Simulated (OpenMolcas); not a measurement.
# WO3 (SMILES [O]=[W](=[O])=[O]), step by step

We compute the energy (HF/ANO-R0), then a single-point energy (CASSCF(6,7)/ANO-R2), then a single-point energy (CASPT2(6,7)/ANO-R2) of WO3. 

The calculation is run with OpenMolcas 26.06.

**1. Starting point**

WO3 has 4 atoms, charge 0, and is taken as a singlet. As SMILES, `[O]=[W](=[O])=[O]`. The shape is that of a PBE0-D4/def2-TZVP optimisation.

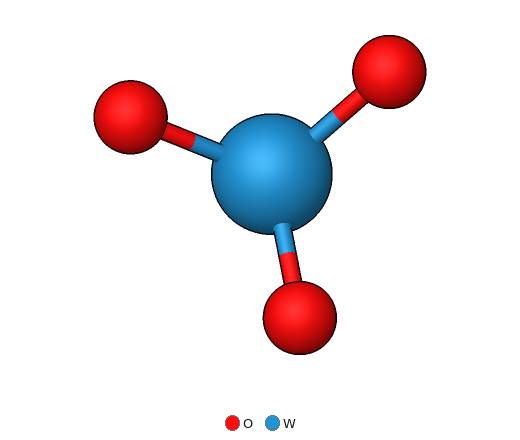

The structure, seen from a chosen angle (oxygen red, tungsten blue).

**2. The energy at HF/ANO-R0 (sfX2C) (run 1)**

The input, step1.input:

```
&GATEWAY
COORD
4
angstrom
O       -0.237500       0.265200       1.555000
W       -0.366400      -0.283700      -0.065200
O        1.071700      -1.143300      -0.433900
O       -0.412200       1.101500      -1.076300
BASIS
ANO-R0
GROUP
NoSym
&SEWARD
&SCF
PRORBITALS
1 1
```

Launch:

```
export MOLCAS_MEM=1860
pymolcas step1.input > step1.log
```

The log of the run (excerpt; [...] marks lines left out):

```text
--- Start Module: gateway ---
[...]
--- Stop Module: gateway /rc=_RC_ALL_IS_WELL_ ---
--- Start Module: seward ---
[...]
      Basis functions           55
--- Stop Module: seward /rc=_RC_ALL_IS_WELL_ ---
[...]
--- Start Module: scf ---
[...]
       Convergence after  16 Iterations
[...]
::    Total SCF energy                             -16362.6912122845
[...]
      Total spin, S                                     0.0000000000
[...]
      Total electronic charge=   98.000000
      Total            charge=   -0.000000
[...]
      Dipole Moment (debye):
      Origin of the operator (angstrom)=   -0.2615   -0.2096   -0.0486
                   X= -3.3214E+00               Y= -2.3459E+00               Z= -5.2506E-01           Total=  4.1001E+00
      Quadrupole Moment (debye*angstrom):
[...]
--- Stop Module: scf /rc=_RC_ALL_IS_WELL_ ---
[...]
```

Run time: 12 s. Hardware: 1 thread of Arm Neoverse V1, shared host; peak memory 0.42 GiB.

**3. The energy at CASSCF(6,7)/ANO-R2 (sfX2C, RICD fitting) (run 2)**

The input, step2.input:

```
* O3W CASSCF

&GATEWAY
  Coord
  4
  angstrom
  O       -0.237500       0.265200       1.555000
  W       -0.366400      -0.283700      -0.065200
  O        1.071700      -1.143300      -0.433900
  O       -0.412200       1.101500      -1.076300
  Basis=ANO-R0
  Group=NoSym

&SEWARD

&RASSCF
  FileOrb=$CurrDir/step1.ScfOrb
  Alter=5
  1 41 47
  1 44 48
  1 45 49
  1 50 54
  1 53 55
  Spin=1
  Nactel=6 0 0
  Inactive=46
  Ras2=7
  OrbListing=Nothing
>>> COPY $Project.RunFile RUNFIL1
>>> COPY $Project.RasOrb INPORB

&GATEWAY
  Coord
  4
  angstrom
  O       -0.237500       0.265200       1.555000
  W       -0.366400      -0.283700      -0.065200
  O        1.071700      -1.143300      -0.433900
  O       -0.412200       1.101500      -1.076300
  Basis=ANO-R2
  Group=NoSym
  RICD

&SEWARD
>>> COPY $Project.RunFile RUNFIL2

&EXPBAS

&RASSCF
  FileOrb=$Project.ExpOrb
  Spin=1
  Nactel=6 0 0
  Inactive=46
  Ras2=7
  OrbListing=Nothing
  OrbAppear=Compact
```

Launch:

```
export MOLCAS_MEM=1860
pymolcas step2.input > step2.log
```

The log of the run (excerpt; [...] marks lines left out):

```text
--- Start Module: gateway ---
[...]
--- Stop Module: gateway /rc=_RC_ALL_IS_WELL_ ---
[...]
      Basis functions           55
[...]
      Number of active orbitals                  7
[...]
      Spin quantum number                      0.0
[...]
      Active orbitals                            7
[...]
      Number of CSFs                           490
[...]
      Number of root(s) required                 1
[...]
      Convergence after 53 iterations
[...]
      printout of CI-coefficients larger than  0.05 for root  1
      energy=  -16362.854802
      conf/sym  1111111     Coeff  Weight
             1  2220000   0.90805 0.82456
            16  2200200  -0.25773 0.06643
            18  2200ud0  -0.11134 0.01240
            46  2020200  -0.05009 0.00251
            48  2020ud0   0.11987 0.01437
            49  2020020  -0.16195 0.02623
[...]
      Natural orbitals and occupation numbers for root  1
      sym 1:   1.946964   1.866694   1.814729   0.002647   0.192911   0.124511   0.051544
      ************************************************************************************************************************
      *                                                    Final results                                                     *
[...]
::    RASSCF root number  1 Total energy: -16362.85480204
[...]
      Basis functions          189
[...]
--- Start Module: expbas ---
[...]
--- Stop Module: expbas /rc=_RC_ALL_IS_WELL_ ---
--- Start Module: rasscf ---
[...]
      Convergence after 31 iterations
[...]
      Natural orbitals and occupation numbers for root  1
      sym 1:   1.962851   1.920590   1.904633   0.002263   0.097125   0.077447   0.035090
      ************************************************************************************************************************
      *                                                    Final results                                                     *
[...]
::    RASSCF root number  1 Total energy: -16363.45634958
[...]
      Total electronic charge=   98.000000
      Total            charge=   -0.000000
[...]
      Dipole Moment (debye):
      Origin of the operator (angstrom)=   -0.2615   -0.2096   -0.0486
                   X= -4.6839E+00               Y= -4.0900E+00               Z=  1.7385E-02           Total=  6.2183E+00
      Quadrupole Moment (debye*angstrom):
[...]
--- Stop Module: rasscf /rc=_RC_ALL_IS_WELL_ ---
[...]
```

Run time: 3.4 min. Hardware: 1 thread of Arm Neoverse V1, shared host; peak memory 0.53 GiB.

**4. The energy at CASPT2(6,7)/ANO-R2 (sfX2C, RICD fitting, ipea shift 0.25 Eh, pt2 variant SS) (run 3)**

The input, step3.inp:

```
* O3W CASPT2
>>> EXPORT MOLCAS_PRINT=2
&GATEWAY
Coord
4
angstrom
O       -0.237500       0.265200       1.555000
W       -0.366400      -0.283700      -0.065200
O        1.071700      -1.143300      -0.433900
O       -0.412200       1.101500      -1.076300
Basis=ANO-R2
Group=NoSym
RICD
&SEWARD
&RASSCF
FileOrb=$CurrDir/step2.RasOrb
Spin=1
Nactel=6 0 0
Inactive=46
Ras2=7
OrbListing=Nothing
OrbAppear=Compact
&CASPT2
Imaginary=0.2
```

Launch:

```
export MOLCAS_MEM=1860
pymolcas step3.inp > step3.log
```

The log of the run (excerpt; [...] marks lines left out):

```text
--- Start Module: gateway ---
[...]
--- Stop Module: gateway /rc=_RC_ALL_IS_WELL_ ---
[...]
      Basis functions          189
[...]
--- Start Module: rasscf ---
[...]
      Number of active orbitals                  7
[...]
      Spin quantum number                      0.0
[...]
      Active orbitals                            7
[...]
      Number of CSFs                           490
[...]
      Number of root(s) required                 1
[...]
      Convergence after  6 iterations
[...]
      printout of CI-coefficients larger than  0.05 for root  1
      energy=  -16363.456350
      conf/sym  1111111     Coeff  Weight
             1  2220000   0.94756 0.89787
            16  2200200  -0.20716 0.04291
            49  2020020  -0.15792 0.02494
            62  ud200ud   0.08741 0.00764
            73  0220002  -0.07607 0.00579
            91  uu200dd   0.09468 0.00897
      Natural orbitals and occupation numbers for root  1
      sym 1:   1.962852   1.920592   1.904636   0.002263   0.097120   0.077446   0.035092
      ************************************************************************************************************************
      *                                                    Final results                                                     *
[...]
::    RASSCF root number  1 Total energy: -16363.45634960
[...]
      Total electronic charge=   98.000000
      Total            charge=   -0.000000
[...]
      Dipole Moment (debye):
      Origin of the operator (angstrom)=   -0.2615   -0.2096   -0.0486
                   X= -4.6839E+00               Y= -4.0899E+00               Z=  1.7218E-02           Total=  6.2182E+00
      Quadrupole Moment (debye*angstrom):
[...]
--- Stop Module: rasscf /rc=_RC_ALL_IS_WELL_ ---
[...]
--- Start Module: caspt2 ---
[...]
      E2 (Variational):          -1.0382499503
      Total energy:          -16364.4945995469
[...]
      Reference weight:           0.77675
[...]
::    CASPT2 Root  1     Total energy: -16364.49459955
[...]
--- Stop Module: caspt2 /rc=_RC_ALL_IS_WELL_ ---
[...]
```

It took 2 min on 1 thread of Arm Neoverse V1, shared host; peak memory 0.83 GiB.

**5. Outcome**

| quantity | value |
| --- | --- |
| run 1, HF/ANO-R0: total energy | -16362.69121 Eh |
| run 1, HF/ANO-R0: dipole moment | 4.10 D |
| run 1, HF/ANO-R0: HOMO energy | -8.99 eV |
| run 1, HF/ANO-R0: LUMO energy | 3.06 eV |
| run 1, HF/ANO-R0: HOMO–LUMO gap | 12.05 eV |
| run 2, CASSCF(6,7)/ANO-R2 | no result (a known fault or a wrong state: its values are left out) |
| run 3, CASPT2(6,7)/ANO-R2 | no result (a known fault or a wrong state: its values are left out) |

**Reading.** 2 of the 3 runs ended normally but are set aside, since settings or state are in doubt.
